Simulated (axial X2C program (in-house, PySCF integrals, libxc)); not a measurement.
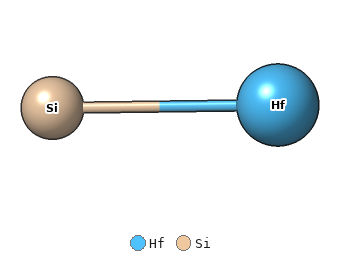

Figure 1. The molecule at the reference distance of 2.390 Å.

HfSi: relativistic diatomic calculation

System: HfSi, single determinant with M_S = 0 and |Λ| = 1 (not the lowest found).
Method: PBE0, spin-free X2C-1e, Hf dyall-cv3z, Si dyall-v3z (cores contracted) (axial X2C program (in-house, PySCF integrals, libxc)).

### Results in brief

| quantity | value |
| --- | --- |
| outcome | converged |
| bond length rₑ | 2.383 Å |
| ωₑ | 408.4 cm⁻¹ |
| energy at the minimum | −15368.49027 hartree |
| depth below the fragments | 2.73 eV |
| largest ⟨S²⟩ along the curve | 1.05 |
| hardware | 1 thread of Arm Neoverse V1, 24 GiB of memory available, shared host |
| wall time | 11 s |
| peak memory | 0.61 GiB |

### Notes

⟨S²⟩ reaches 1.05 where a pure state of this multiplicity has 0.00, so the determinant is spin-contaminated. Limits: 5 of the 10 points asked for were kept.

### Input file
```
{"zs": [72, 14], "q": 0, "bas": ["dyall-cv3z", "dyall-v3z"], "levels": ["PBE0", "HF", "TPSS"], "cc": true, "r0": 2.68, "thr": -1.0, "nmax": 90, "npts": 10, "nst": 2, "ntry": 6}
```

The line is the task of a batch: nuclear charges, charge, bases, the levels to run, a first guess of the distance and further settings. This report covers PBE0 without spin-orbit coupling. The log is that of the reference distance 2.39 Å.

The run was one of a batch that the task file lists, launched with:
```bash
python <driver script> task.json out
```

### The program's output
```
spin-free X2C-1e  PBE0
basis functions 231  fitting functions 1213  grid points 5081
iter        total energy     max residual
   1     -15368.336916272     3.82e+00
   2     -15368.490059994     2.04e-02
   3     -15368.490226070     1.74e-02
   4     -15368.490260404     1.07e-02
   5     -15368.490266501     3.15e-03
   6     -15368.490269400     1.78e-03
   7     -15368.490270080     1.06e-03
   8     -15368.490270419     1.32e-04
   9     -15368.490270440     1.15e-04
  10     -15368.490270446     1.97e-05
converged
one-electron -21543.93877625  Coulomb 6285.79557021  exact exchange -82.01287302  xc functional -251.51855481  nuclear repulsion 223.18436343
```

### The points of the curve

```tsv
R (Å)	E (hartree)	dipole (D; origin at the first atom, positive when the second is positive)	highest filled (eV)	lowest empty (eV)
2.247	−15368.484222	−3.23	−5.26	−3.36
2.318	−15368.489026	−3.35	−5.13	−3.25
2.390	−15368.490270	−3.44	−5.01	−3.16
2.474	−15368.488265	−3.52	−4.89	−3.07
2.557	−15368.483557	−3.58	−4.80	−2.99
```

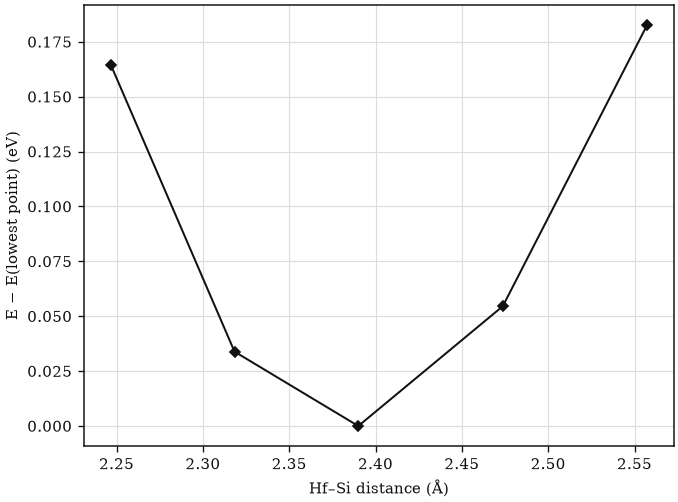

Figure 2. Energy at 5 bond lengths, for one set of occupations held fixed; the line joins the points. A polynomial of degree 3 through 5 points gives rₑ = 2.383 Å, ωₑ = 408.4 cm⁻¹ and Bₑ = 0.1226 cm⁻¹. The minimum lies 2.73 eV below Hf + Si, each computed as one determinant at the same level.

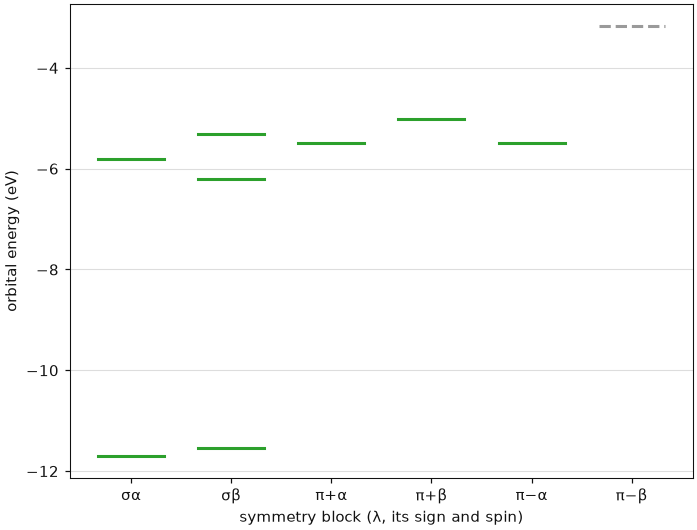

Figure 3. Orbital energies near the frontier at 2.39 Å, filled (solid) and empty (dashed); a label such as π−α means λ = −1 and α spin. The highest filled orbital (π+β; 51 % Hf d, 38 % Si p) lies at −5.01 eV, the lowest empty one (π−β; 48 % Hf d, 42 % Si p) at −3.16 eV.
